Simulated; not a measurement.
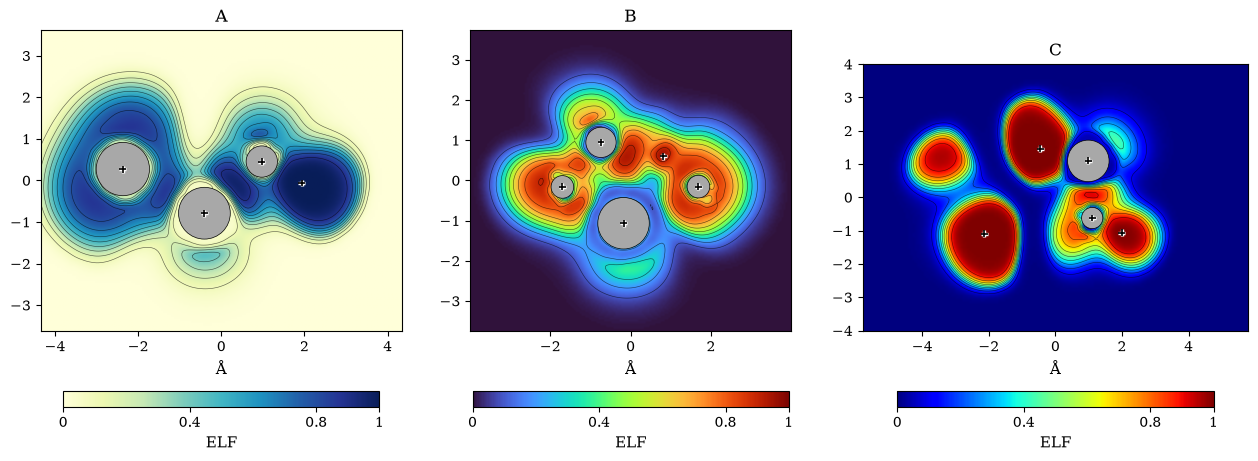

The electron localisation function of 3 systems, each on a plane through atoms (crosses mark nuclei in the plane; grey discs cover the cores).

The calculation used an electronic-structure code, RKS PBE0-D4/def2-TZVPP.

System 1: H5NSi···SiH4, the plane of atoms H5, Si1 and N7. The product side of a reaction path; geometry: PBE0-D4/def2-TZVP; a saddle point, not a minimum.

```xyz
12

Si   -1.4667    1.0526   -0.4122
Si    1.2423   -1.7619    0.9136
H    -2.5573    1.2995   -1.4025
H    -1.8212    1.7813    0.8328
H    -1.4278   -0.4124   -0.1607
H     0.9979   -0.5259    1.6951
N     0.1091    1.5482   -0.8869
H     2.4733   -2.4302    1.4106
H     0.0922   -2.6893    1.0618
H     1.4215   -1.4266   -0.5219
H     0.6015    1.0357   -1.6007
H     0.3353    2.5286   -0.9289
```

System 2: CH6GeO2, the plane of atoms O2, Ge1 and C4. A transition-state structure; geometry: PBE0-D4/def2-TZVP.

```xyz
10

Ge   -0.3956   -0.5421    0.7946
O     0.8452    1.1191    0.8829
O    -0.9700   -1.2422   -0.7366
C     0.0372   -0.2812   -1.2330
H     0.6667    0.7411   -0.1994
H     0.5415   -1.4868    1.5401
H    -1.5627    0.1087    1.5471
H     0.4097    1.9630    1.0553
H     0.8582   -0.8051   -1.7273
H    -0.4302    0.4256   -1.9235
```

System 3: CH5BrSi···H2, the plane of atoms Si1, C5 and H8. The reactant side of a reaction path; geometry: PBE0-D4/def2-TZVP; a saddle point, not a minimum.

```xyz
10

Si   -0.8827   -0.6555   -0.1899
Br    0.3794   -1.6222   -1.7546
H    -1.9205   -1.6423    0.1949
H    -1.5256    0.5225   -0.8200
C     0.1791   -0.1728    1.2557
H     1.3072    1.5446   -1.8077
H     1.2832    2.2418   -1.5407
H    -0.4355    0.2997    2.0271
H     0.6641   -1.0498    1.6884
H     0.9513    0.5340    0.9468
```

**Which map belongs to which system?**

Panel A is system 3, CH5BrSi···H2: the plane holds Si, Br, C and H. C–Si (1.86 Å): the ELF peaks at about 0.95 between the atoms: a covalent bond. Panel B is system 2, CH6GeO2: the plane holds Ge, O, C and H. C–O (1.48 Å): the ELF peaks at about 0.85 between the atoms: a polar covalent bond. Panel C is system 1, H5NSi···SiH4: the plane holds Si, H and N. Si–N (1.72 Å): the ELF peaks at about 0.90 between the atoms, as expected for a polar covalent bond.

Timing: 3 timed runs behind this (PBE0-D4/def2-TZVPP; inputs of 10 to 12 atoms) took 2.2 to 2.9 s of wall time each, on 4 threads of Arm Neoverse V1 or Arm Neoverse V2. Launch command: `dft run in.yaml --threads 4 --pin off --events-out ev --progress --plain --max-ram 9574MiB`. The hosts were shared, so the times are rough. The program was a development build.
